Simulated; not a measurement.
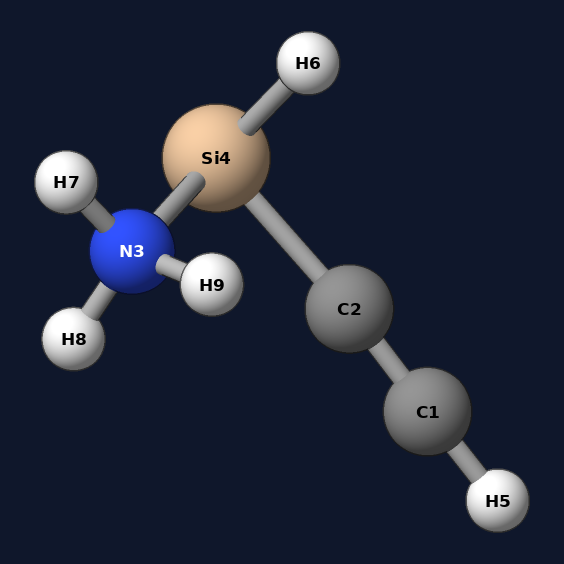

The questions are on Mulliken charges. The geometry was computed by an optimisation with PBE0-D4/def2-TZVP. No frequency run is at hand to confirm it as a minimum. Level of theory: RKS PBE0-D4/def2-TZVP.

Which atom carries the highest charge (most positive or least negative)?

H9 (0.30 e).

And the lowest?

N3 (−0.50 e).

List the Mulliken charges.

```csv
atom,value (e)
C1,−0.27
C2,−0.15
N3,−0.50
Si4,−0.05
H5,0.17
H6,−0.05
H7,0.28
H8,0.29
H9,0.30
```

Mulliken values depend strongly on the basis set and can even reverse the polarity of a bond.

Run time: the PBE0-D4/def2-TZVP run behind this (9 atoms in its input) took 24 s (wall time) on 2 threads of Arm Neoverse V1. The host was shared, so the time is rough. The program was a development build.
